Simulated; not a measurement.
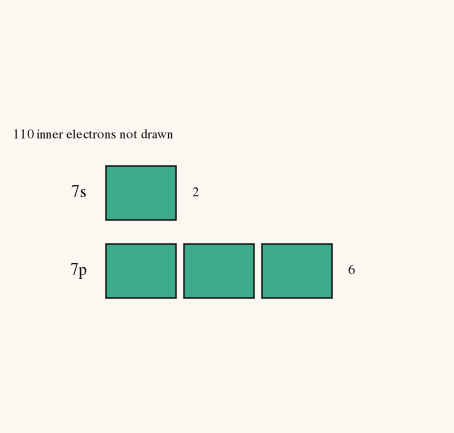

Fig. 1: The outer shells as the input fills them: a box for each of the 2l + 1 orbitals, shaded by the share of the shell that is filled, with the electron count at the right.

# Og: atomic calculation

- system: a free Og atom in the configuration [Rn] 5f14 6d10 7s2 7p6.
- method: scalar-relativistic Kohn-Sham, PBE, spin-polarised, spherical densities, point nucleus (the in-house radial solver)

### The input
```
Z 118
configuration [Rn] 5f14 6d10 7s2 7p6
relativity scalar-relativistic
functional pbe,pbe
spin polarised
nucleus point
c 137.035999084
history 1
mixing 0.2
max_iterations 95
```

Energies in input and log are in hartree, lengths in bohr.

Hardware: 1 thread of Arm Neoverse N1, 69 GiB of memory available, shared host.

Launched within a batch (the task file carries these settings):
```bash
python <driver script> task.json out
```

### Log
```
1s      1   1.0000       -8307.74878688
2s      1   1.0000       -1742.68121076
2p      1   3.0000       -1231.83006271
3s      1   1.0000        -472.95212601
3p      1   3.0000        -338.17654046
3d      1   5.0000        -269.59097232
4s      1   1.0000        -139.31376431
4p      1   3.0000         -96.02377974
4d      1   5.0000         -70.00511778
4f      1   7.0000         -46.96695136
5s      1   1.0000         -38.61023885
5p      1   3.0000         -24.06132578
5d      1   5.0000         -14.37747325
5f      1   7.0000          -5.67773903
6s      1   1.0000          -8.32192471
6p      1   3.0000          -4.10590440
6d      1   5.0000          -1.32116888
7s      1   1.0000          -1.05198946
7p      1   3.0000          -0.26052557
1s      2   1.0000       -8307.74878688
2s      2   1.0000       -1742.68121076
2p      2   3.0000       -1231.83006271
3s      2   1.0000        -472.95212601
3p      2   3.0000        -338.17654046
3d      2   5.0000        -269.59097232
4s      2   1.0000        -139.31376431
4p      2   3.0000         -96.02377974
4d      2   5.0000         -70.00511778
4f      2   7.0000         -46.96695136
5s      2   1.0000         -38.61023885
5p      2   3.0000         -24.06132578
5d      2   5.0000         -14.37747325
5f      2   7.0000          -5.67773903
6s      2   1.0000          -8.32192471
6p      2   3.0000          -4.10590440
6d      2   5.0000          -1.32116888
7s      2   1.0000          -1.05198946
7p      2   3.0000          -0.26052557
Etot -54493.026092196385
Ekin 79189.86827927022
Encl -151770.68962739187
Eh 18849.336134845984
Exc -761.540878920724
err 2.3262966262673447e-08
it 91
```

### Outcome

```
                       quantity                 value
                        outcome             converged
                   total energy   −54493.0261 hartree
                 kinetic energy    79189.8683 hartree
        electron–nucleus energy  −151770.6896 hartree
                 Hartree energy    18849.3361 hartree
    exchange–correlation energy   −761.540879 hartree
radius at density 0.001 e/bohr³             4.78 bohr
                 SCF iterations                    91
                      wall time                 2.6 s
```

### What is odd here

A numerical setting was moved from its usual value: mixing history nhist = 1, mixing factor beta = 0.2. The program ran to the end, and its total energy equals that of the same run with the usual input (−54493.02609 hartree) within 10⁻⁵ hartree, so the oddity leaves no trace in it.
